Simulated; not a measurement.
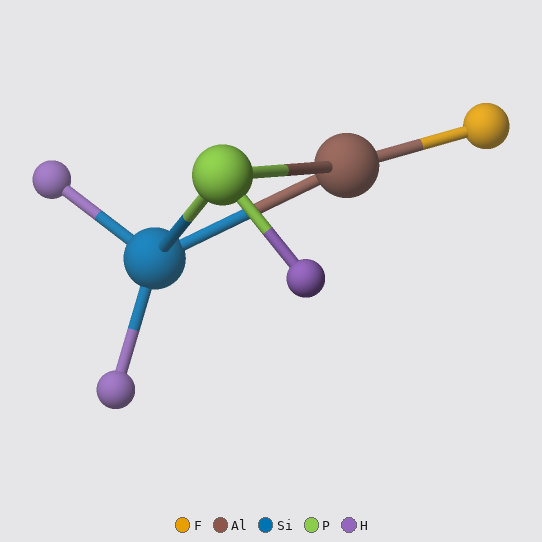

The structure as it stands in the input.

Input file:

```yaml
crystal:
  periodic: [false, false, false]
  atoms:
    - {symbol: F, position_ang: [-0.519512, -2.899859, 0.491723]}
    - {symbol: Al, position_ang: [-0.387475, -1.278530, 0.271231]}
    - {symbol: Si, position_ang: [0.546990, 0.834394, 0.521844]}
    - {symbol: P, position_ang: [-1.163515, 0.420995, -1.055600]}
    - {symbol: H, position_ang: [1.799262, 1.436278, -0.006339]}
    - {symbol: H, position_ang: [-0.030945, 1.703030, 1.580695]}
    - {symbol: H, position_ang: [-0.183607, -0.284307, -1.849155]}
basis:
  gaussian: {orbitals: def2-SVP}
hamiltonian: {xc: {name: revPBE}}
md: {timestep: 1 fs, n_steps: 30, ensemble: nve, temperature: 500, initial_velocities: maxwell_boltzmann, seed: 862}
```

It was started with:

```sh
dft run in.yaml --threads 2 --pin off --events-out ev --progress --plain --max-ram 4352MiB
```

Output (its end):

```
mean field -26514.72657984 eV, -974.3982294818 hartree, gradient 1.2e-5 eV, S^2 0.000000; 1 other end points of the search recorded, 0 dependent functions left out
the calculation of the forces begins
reference -26514.72662697 eV, -974.3982312140 hartree; 27, 27 occupied and 56, 56 virtual orbitals, 918 factors
md step    30: t =    30.00 fs  T =   216.7 K  F+E_penalty+E_count = -26514.72657984 eV  E_kin = 0.140037 eV  conserved = -26514.58654293 eV  (28 SCF iters)
Total energy: -26514.72662697 eV, -974.3982312140 hartree
Atom 0 at    -0.470922    -3.012159     0.424072 Å, force    -0.059540     0.362349     0.052382 eV/Å
Atom 1 at    -0.517314    -1.320484     0.333420 Å, force     0.719818     0.982657     0.069932 eV/Å
Atom 2 at     0.626902     0.947419     0.525161 Å, force    -0.848417    -1.707728    -0.201699 eV/Å
Atom 3 at    -1.147110     0.420534    -1.067248 Å, force    -0.054034    -0.247545    -0.054116 eV/Å
Atom 4 at     1.784398     1.648224    -0.073152 Å, force     0.460670     0.129899    -0.245517 eV/Å
Atom 5 at    -0.080494     1.899083     1.404976 Å, force    -0.241596     0.297609     0.415150 eV/Å
Atom 6 at    -0.290160    -0.587675    -1.730695 Å, force     0.023098     0.182758    -0.036133 eV/Å
Dipole moment:     0.031272     0.000180     0.118584 e Å
```

The run converged.

The calculation behind this (7 atoms in its input) took 42 s of wall time on 2 threads of Arm Neoverse V1. The host was shared, and the program was a development build.
